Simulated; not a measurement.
# 4-layer 1T-MgBr2 (AA) in a perpendicular field, part 3 of 3

What dipole does a perpendicular field induce in the 4-layer 1T-MgBr2 (AA), and does the gap follow? A positive field points along +c.

Plane-wave DFT, PBE-D3(BJ), built-in PAW (set soft_1); PAW set soft_1.

So far, gap on the k-mesh (eV): step 2 (relaxing the slab) 4.55; step 3 (band structure, smearing width 0.02585 eV, field 0) 4.55; step 4 (band structure, smearing width 0.02585 eV, field 0.1 V/Å) 4.17; step 5 (band structure, smearing width 0.02585 eV, field -0.1 V/Å) 4.17; step 6 (band structure, smearing width 0.02585 eV, field 0.2 V/Å) 3.62.

### Step 7. Single point, field 0.3 V/Å

Contents of input.yaml:

```yaml
crystal:
  lattice:
    - [3.8207180297, 0.0, 0.0]
    - [-1.9103590148, 3.3088388744, 0.0]
    - [0.0, 0.0, 39.893406338]
  atoms:
    - { symbol: Br, position: [0.6666666667, 0.3333333333, 0.2256011914] }
    - { symbol: Mg, position: [0.0, 0.0, 0.263630174] }
    - { symbol: Br, position: [0.3333333333, 0.6666666667, 0.3015450436] }
    - { symbol: Br, position: [0.6666666667, 0.3333333333, 0.3834049652] }
    - { symbol: Mg, position: [0.0, 0.0, 0.4212872007] }
    - { symbol: Br, position: [0.3333333333, 0.6666666667, 0.4591664952] }
    - { symbol: Br, position: [0.6666666667, 0.3333333333, 0.5408335048] }
    - { symbol: Mg, position: [0.0, 0.0, 0.5787127993] }
    - { symbol: Br, position: [0.3333333333, 0.6666666667, 0.6165950348] }
    - { symbol: Br, position: [0.6666666667, 0.3333333333, 0.6984549564] }
    - { symbol: Mg, position: [0.0, 0.0, 0.736369826] }
    - { symbol: Br, position: [0.3333333333, 0.6666666667, 0.7743988086] }
kpoints:
  mp_grid: { grid: [12, 12, 1] }
  band_path:
    path: [[0, 0, 0], [0.5, 0, 0], [0.33333333, 0.33333333, 0], [0, 0, 0]]
    npoints: 16
hamiltonian:
  xc: pbe
  dispersion: d3bj
  pseudopotentials: { kind: paw, paw: { folder: soft_1 } }
scf:
  occupations: { method: fermi_dirac, width: 0.02585 }
  convergence: { dr2_threshold: 1.0e-10 }
efield:
  axis: 3
  dipole_correction: true
  ramp_position: 0.97
  ramp_width: 0.06
  amplitude: 0.3
output:
  write_potential: true
  write_density: true
  volumetric_format: npy
```

The run is started by

```console
dft run input.yaml --threads 4 --pin off --max-ram 12288MiB --backend cpu --events-out ev --progress --plain --runs-dir out
```

Numbers of over 12 decimals in the logs are rounded to 6 here.

Log:

```text
[...]
Crystal: 12 atoms, lattice volume = 504.338 Å³
Basis set: ecut = 420 eV, 9865 PW (Γ)
Bands: 60, of which v1, the nominal top of the filled ones, is band 48 counted from 1 (47 counted from 0)
Symmetry: 6 space group operations
k-points: 19 of 144 (time reversal used)
[...]
k-point 0: bands = [... 44 lower, -0.5397, -0.5363, -0.1566, -0.1566, 2.8660, 3.6533, 4.0943, 4.2153, ... 8 higher]
  k-point 1: bands = [... 44 lower, -0.6026, -0.5094, -0.3494, -0.1820, 3.1420, 3.9136, 4.2351, 4.4754, ... 8 higher]
  k-point 2: bands = [... 44 lower, -0.8470, -0.7552, -0.4649, -0.2593, 3.7206, 4.4008, 4.5568, 5.0187, ... 8 higher]
  k-point 18: bands = [... 44 lower, -1.5047, -1.3930, -0.8773, -0.7631, 4.3476, 4.9867, 5.5826, 5.9639, ... 8 higher]
[key lines of the parts left out:]
SCF converged after 11 iterations
Free energy (F): -29981.698787 eV
Fermi energy:    1.373923 eV
Dipole field:    D = 0.130618 V/Å  (p = 0.364051 e·Å, saw-weighted, corrected)
```

It took 49 s on 4 threads of Arm Neoverse V1, shared host; peak memory 1.4 GiB; 3.1 min of CPU time.

The dipole is 0.364 e·Å, and the gap 3.023 eV.

### Step 8. Response, atoms held

This step: plane-wave DFT, PBE-D3(BJ), built-in PAW (set soft_1); response to a field along the normal, atoms held; PAW set soft_1.

The dipoles give the slope, and the difference of two potentials shows where the field is screened.

This step gave:

| Quantity | Value |
| --- | --- |
| equivalent conductor thickness p/(ε₀AE) | 17.36 Å |
| distance between the outer atoms | 21.89 Å |

The dipole of the cell by applied field:

| applied field (V/Å) | dipole of the cell (e·Å) |
| --- | --- |
| -0.100 | -0.121 |
| 0.000 | 8.4e-7 |
| 0.100 | 0.121 |
| 0.200 | 0.243 |
| 0.300 | 0.364 |

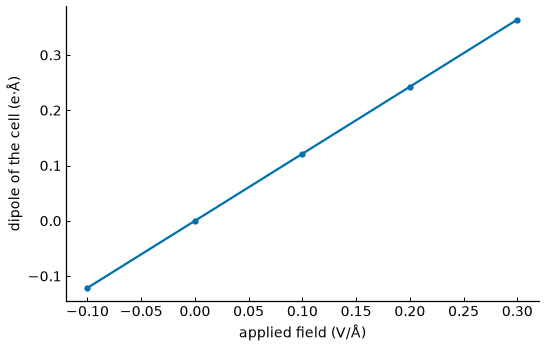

Dipole of the cell, plotted against applied field.

The local field over applied field oscillates, so the rows of the table below give means over windows of 2.5 Å about each position, cut where the curve ends. Its maxima inside the range that stand out by 2 % of the span (Å: value): 13.6: 0.451, 19.9: 0.449, 26.3: 0.451. Its minima: 10.5: 0.219, 16.8: 0.219, 23.0: 0.219, 29.4: 0.219.

Local field over the applied field, running mean. From the potentials at -0.1 and 0.1 V/Å; running mean over 2.8 Å. Table of local field over applied field by z; means over each step:

```
z (Å)  local field over applied field
  5.0                           0.989
  7.5                           0.660
 10.0                           0.240
 12.5                           0.344
 15.0                           0.329
 17.5                           0.246
 20.0                           0.406
 22.5                           0.242
 25.0                           0.338
 27.5                           0.335
 30.0                           0.244
 32.5                           0.687
 35.0                           0.990
```

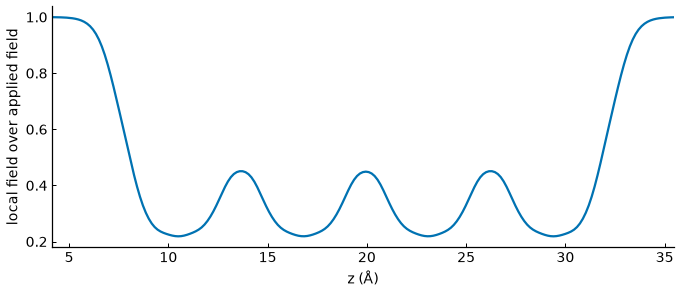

Local field over applied field, plotted against z.

The induced electron density oscillates, so the rows of the table below give means over windows of 3.1 Å about each position, cut where the curve ends. Its maxima inside the range that stand out by 2 % of the span (Å: e/Å³ per V/Å): 8.0: 0.00363, 11.1: 0.00230, 14.5: 0.00322, 17.4: 0.00223, 20.7: 0.00325, 23.6: 0.00228, 27.0: 0.00324, 30.0: 0.00231. Its minima: 9.9: -0.00231, 12.9: -0.00324, 16.3: -0.00228, 19.2: -0.00325, 22.5: -0.00223, 25.4: -0.00323, 28.8: -0.00230, 31.9: -0.00363.

Electrons, planar mean, per unit field. Induced electron density against z; means over each step:

| z (Å) | induced electron density (e/Å³ per V/Å) |
| --- | --- |
| 5.69 | 2.2e-4 |
| 8.79 | 9.0e-4 |
| 11.89 | -5.4e-4 |
| 14.99 | 5.7e-4 |
| 18.09 | -5.3e-4 |
| 21.19 | 5.7e-4 |
| 24.29 | -5.2e-4 |
| 27.39 | 5.7e-4 |
| 30.49 | -5.5e-4 |
| 33.59 | -7.0e-4 |

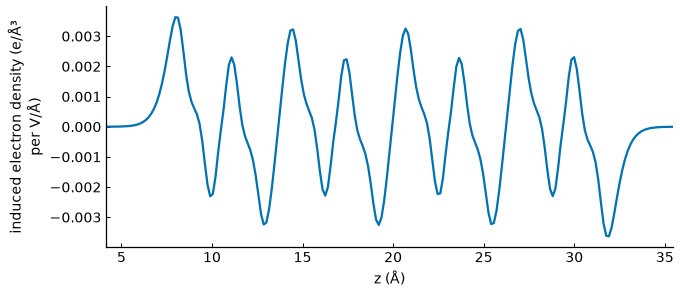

Induced electron density, plotted against z.

The smaller of the gaps on the path and on the k-mesh, counted as 0 under 0.03 eV; in a wide-gap layer a fall can come from a state in the tilted vacuum. Table of gap by applied field:

| applied field (V/Å) | gap (eV) |
| --- | --- |
| -0.100 | 4.17 |
| 0.000 | 4.55 |
| 0.100 | 4.17 |
| 0.200 | 3.62 |
| 0.300 | 3.02 |

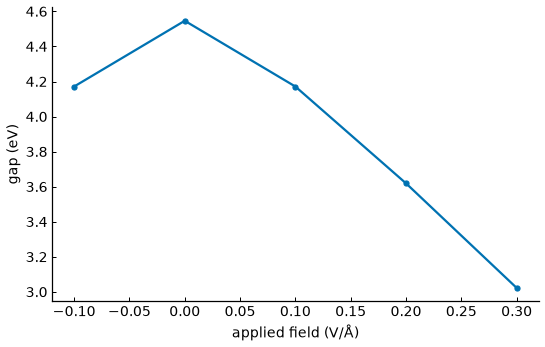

Gap, plotted against applied field.

By hand: between -0.1 and 0.1 V/Å the dipole changes by 0.2426 e·Å, a slope of 1.213 e·Å²/V. A perfect conductor of thickness t has p = ε₀AEt, so t = 180.95 × 1.213 / 12.642 = 17.36 Å (e/ε₀ = 180.95 V·Å, A in Å²).

The induced dipole is that of a conductor 17.36 Å thick.

### Step 9. What came out

```yaml
gap_without_field: 4.55 eV
ionisation_energy_upper_face: 7.29 eV
electron_affinity_upper_face: 2.74 eV
equivalent_conductor_thickness_atoms_held: 17.4 Å
```

The induced dipole equals that of a perfect conductor 17.36 Å thick, while the outer atoms lie 21.89 Å apart; an out-of-plane ε follows only once a thickness t is chosen, by 1 − 1/ε = 17.36 Å / t. The gap goes from 4.55 eV to 3.02 eV at 0.3 V/Å. In a field the lowest empty level of a wide-gap layer can be a state in the vacuum, whose place depends on the cell. With the field reversed the gap is 4.17 eV at -0.1 V/Å. Semilocal functionals give gaps that are too small, and excitons are not included. Spin-orbit coupling is left out.

[Logs are printed without paths, hosts, clocks, repeated set-up lines and the standing remarks that a program may print on its own settings, such as how far it seeks lower states.]

[Hosts, paths, dates, database ids (printed as entryN), source tags and the programs' standing remarks are cut or masked in the printed files.]

[Maps of the electrostatic potential energy from the program leave out the sawtooth potential of an applied field or a dipole correction, so their vacuum need not be flat; planar profiles and work functions include it.]
